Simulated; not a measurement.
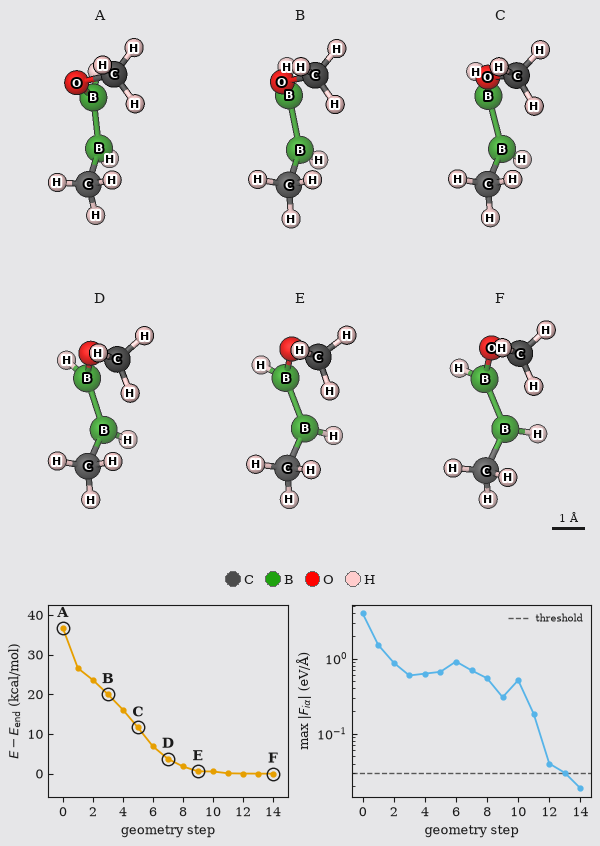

Frames of a relaxation of C₂H₈B₂O (coarse preliminary run), marked on the history of the run. The picture is a ball-and-stick view, seen from a free direction.

The start comes from a force field.

Computed with an electronic-structure code, RKS PBE-D4/def2-SVP. Settings: force threshold 0.03 eV/Å; at most 200 steps.

### What happens along the run?

After 14 geometry steps the energy has fallen by 36.7 kcal/mol. The largest force component goes from 4 to 0.019 eV/Å. The largest move after the best rigid fit is that of an H atom, 1.26 Å. By element the largest moves are H 1.26 Å, O 0.80 Å, B 0.37 Å, C 0.23 Å. Some distances before and after: B–O 1.464 → 1.360 Å, C–H 1.032 → 1.107 Å, C–O 1.458 → 1.419 Å, B–B 1.655 → 1.692 Å. Bond angles that change, for instance: B–O–C 106.0° → 122.3°, B–C–H 106.3° → 114.3°, C–B–B 119.5° → 126.0°. Among other motions, groups turn about B–O by about 90°, B–B by about 90°, C–O by about 55°. The run took 18 s on 4 threads of Arm Neoverse V1, on a shared host. From step 0 to 3: an H atom moves most (0.37 Å), energy −16.7 kcal/mol. From step 3 to 5: an H atom moves most (0.39 Å), energy −8.39 kcal/mol. From step 5 to 7: an H atom moves most (0.32 Å), energy −7.90 kcal/mol. From step 7 to 9: an H atom moves most (0.31 Å), energy −3.14 kcal/mol. From step 9 to 14: H atoms move most (0.27 Å), energy −0.60 kcal/mol.

| step | E − E(0), kcal/mol | largest force component, eV/Å |
| --- | --- | --- |
| 0 | 0.00 | 3.9713 |
| 1 | -10.12 | 1.5174 |
| 2 | -13.09 | 0.8787 |
| 3 | -16.69 | 0.5951 |
| 4 | -20.59 | 0.6294 |
| 5 | -25.08 | 0.6658 |
| 6 | -29.82 | 0.9127 |
| 7 | -32.98 | 0.6956 |
| 8 | -34.90 | 0.5469 |
| 9 | -36.12 | 0.3060 |
| 10 | -36.17 | 0.5147 |
| 11 | -36.62 | 0.1833 |
| 12 | -36.69 | 0.0401 |
| 13 | -36.71 | 0.0302 |
| 14 | -36.72 | 0.0188 |
